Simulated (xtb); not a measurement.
**C2H3BBrCl (SMILES C=C(Cl)BBr): GFN1-xTB**

Aim: the energy change on altering one bond length of C2H3BBrCl at GFN1-xTB, from 2 runs. 

The results are computed with xtb 6.7.1.

16 further runs of the same task are left out: 16 set aside as unsound or not needed.

## Step 1: The system as given

C2H3BBrCl has 8 atoms, charge 0, and is taken as a singlet. As SMILES, `C=C(Cl)BBr`. Geometry: relaxed at GFN2-xTB. This is one conformer, not always the lowest.

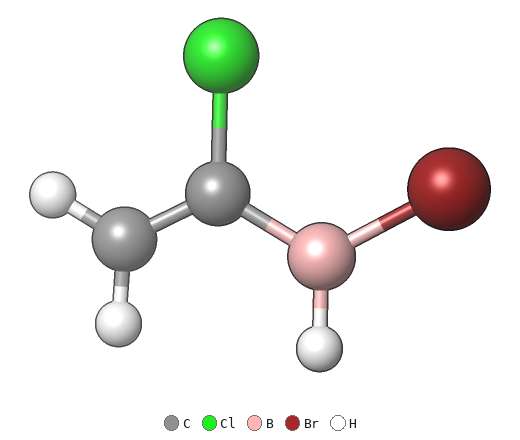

Viewed from a chosen angle; carbon grey, chlorine green, boron pink, bromine red, hydrogen white.

## Step 2: Energy and forces at GFN1-xTB

File input.xyz:

```xyz
8
start
C      0.961360     0.802410     0.491060
C      0.077180    -0.193030     0.368160
Cl    -0.022190    -1.355390     1.672830
B     -0.845720    -0.359430    -0.866760
Br    -2.036940    -1.769560    -0.996420
H      1.599830     0.910280     1.352150
H      1.057370     1.541340    -0.285570
H     -0.790890     0.423370    -1.735440
```

Command:

```bash
$ xtb input.xyz --grad --gfn1 --json > run.log
```

The program printed:

```text
* xtb version 6.7.1
[...]
[WARNING] Please study the warnings concerning your input carefully
-1- prog_main_parseArguments: The use of '--gfn1' is discouraged, please use '--gfn 1' next time
########################################################################
[...]
          :  # basis functions                  38          :
[...]
          :  # electrons                        28          :
[...]
          :  Hamiltonian                  GFN1-xTB          :
[...]
          :  net charge                          0          :
          :  unpaired electrons                  0          :
[...]
   *** convergence criteria satisfied after 10 iterations ***
[...]
         ::                     SUMMARY                     ::
         :::::::::::::::::::::::::::::::::::::::::::::::::::::
         :: total energy             -15.360926383612 Eh    ::
         :: gradient norm              0.072793724568 Eh/a0 ::
         :: HOMO-LUMO gap              3.248581793373 eV    ::
         ::.................................................::
         :: SCC energy               -15.506627791391 Eh    ::
         :: -> electrostatic           0.004841347811 Eh    ::
         :: repulsion energy           0.149026277370 Eh    ::
         :: dispersion energy         -0.003324869590 Eh    ::
         :: halogen bond corr.         0.000000000000 Eh    ::
         :: add. restraining           0.000000000000 Eh    ::
         :: total charge               0.000000000000 e     ::
         :::::::::::::::::::::::::::::::::::::::::::::::::::::
[...]
        14        2.0000           -0.4358517             -11.8601 (HOMO)
        15                         -0.3164685              -8.6115 (LUMO)
[...]
     #   Z sym  total        # sym  WBO       # sym  WBO       # sym  WBO
 ---------------------------------------------------------------------------
     1   6 C    3.995 --     2 C    1.859     6 H    0.977     7 H    0.973
     2   6 C    3.908 --     1 C    1.859     4 B    1.054     3 Cl   0.971
     3  17 Cl   1.106 --     2 C    0.971
     4   5 B    3.344 --     5 Br   1.246     2 C    1.054     8 H    0.953
     5  35 Br   1.339 --     4 B    1.246
     6   1 H    1.009 --     1 C    0.977
     7   1 H    1.006 --     1 C    0.973
     8   1 H    0.995 --     4 B    0.953
 ---------------------------------------------------------------------------
[...]
          | TOTAL ENERGY              -15.360926383612 Eh   |
          | GRADIENT NORM               0.072793724568 Eh/α |
          | HOMO-LUMO GAP               3.248581793373 eV   |
           -------------------------------------------------
[...]
```

Standard error:

```text
normal termination of xtb
```

Run time: 0.039 s. Hardware: 1 thread of Intel Xeon Platinum 8375C at 2.90GHz (Ice Lake), shared host.

## Step 3: The distorted shape at the same level

File input.xyz:

```xyz
8

C      0.91336     0.43296     0.87936
C      0.02918    -0.56248     0.75646
Cl    -0.07019    -1.72484     2.06112
B     -0.89372    -0.72888    -0.47846
Br    -2.08494    -2.13901    -0.60812
H      1.55183     0.54083     1.74044
H      1.05737     1.54134    -0.28557
H     -0.83889     0.05392    -1.34714
```

Command:

```bash
$ xtb --gfn 1 --grad -- input.xyz > run.log 2> xtb.err
```

The program printed:

```text
* xtb version 6.7.1
[...]
          :  # basis functions                  38          :
[...]
          :  # electrons                        28          :
[...]
          :  Hamiltonian                  GFN1-xTB          :
[...]
          :  net charge                          0          :
          :  unpaired electrons                  0          :
[...]
   *** convergence criteria satisfied after 11 iterations ***
[...]
         ::                     SUMMARY                     ::
         :::::::::::::::::::::::::::::::::::::::::::::::::::::
         :: total energy             -15.286170007238 Eh    ::
         :: gradient norm              0.140346088258 Eh/a0 ::
         :: HOMO-LUMO gap              3.258013546472 eV    ::
         ::.................................................::
         :: SCC energy               -15.413436223976 Eh    ::
         :: -> electrostatic           0.004534090484 Eh    ::
         :: repulsion energy           0.130802171323 Eh    ::
         :: dispersion energy         -0.003535954585 Eh    ::
         :: halogen bond corr.         0.000000000000 Eh    ::
         :: add. restraining           0.000000000000 Eh    ::
         :: total charge               0.000000000000 e     ::
         :::::::::::::::::::::::::::::::::::::::::::::::::::::
[...]
        14        2.0000           -0.4356662             -11.8551 (HOMO)
        15                         -0.3159364              -8.5971 (LUMO)
[...]
     #   Z sym  total        # sym  WBO       # sym  WBO       # sym  WBO
 ---------------------------------------------------------------------------
     1   6 C    3.975 --     2 C    1.874     6 H    0.982     7 H    0.926
     2   6 C    3.909 --     1 C    1.874     4 B    1.053     3 Cl   0.956
     3  17 Cl   1.119 --     2 C    0.956
     4   5 B    3.343 --     5 Br   1.245     2 C    1.053     8 H    0.953
     5  35 Br   1.338 --     4 B    1.245
     6   1 H    1.020 --     1 C    0.982
     7   1 H    1.001 --     1 C    0.926
     8   1 H    0.999 --     4 B    0.953
 ---------------------------------------------------------------------------
[...]
          | TOTAL ENERGY              -15.286170007238 Eh   |
          | GRADIENT NORM               0.140346088258 Eh/α |
          | HOMO-LUMO GAP               3.258013546472 eV   |
           -------------------------------------------------
[...]
```

Standard error:

```text
normal termination of xtb
```

Run time: 0.039 s. Hardware: 1 thread of Intel Xeon Platinum 8375C at 2.90GHz (Ice Lake), shared host.

## Step 4: Summary of results

Level: GFN1-xTB.

| quantity | value |
| --- | --- |
| first shape: total energy | -15.36093 Eh |
| first shape: dipole moment | 2.21 D |
| first shape: HOMO energy | -11.86 eV |
| first shape: LUMO energy | -8.61 eV |
| first shape: HOMO–LUMO gap | 3.25 eV |
| first shape: dispersion energy | -8.73 kJ/mol |
| first shape: largest force on an atom | 2.723 eV/Å |
| distorted shape: total energy | -15.28617 Eh |
| distorted shape: dipole moment | 1.87 D |
| distorted shape: HOMO energy | -11.86 eV |
| distorted shape: LUMO energy | -8.60 eV |
| distorted shape: HOMO–LUMO gap | 3.26 eV |
| distorted shape: dispersion energy | -9.28 kJ/mol |
| distorted shape: largest force on an atom | 4.863 eV/Å |
| energy change with the C1–H7 bond stretched from 1.076 to 1.614 Å | 2.034 eV |

**Reading.** With the C1–H7 bond stretched from 1.076 to 1.614 Å the energy rises by 2.03 eV (196 kJ/mol). The first shape isn't relaxed at this level, so the change isn't measured from a minimum. The largest force (first shape) is 2.72 eV/Å: the shape isn't a stationary point for this species at this level. Mulliken charges (first shape) run from -0.13 on Cl3 to +0.23 on B4. Mulliken charges (distorted shape) run from -0.12 on Cl3 to +0.23 on B4.
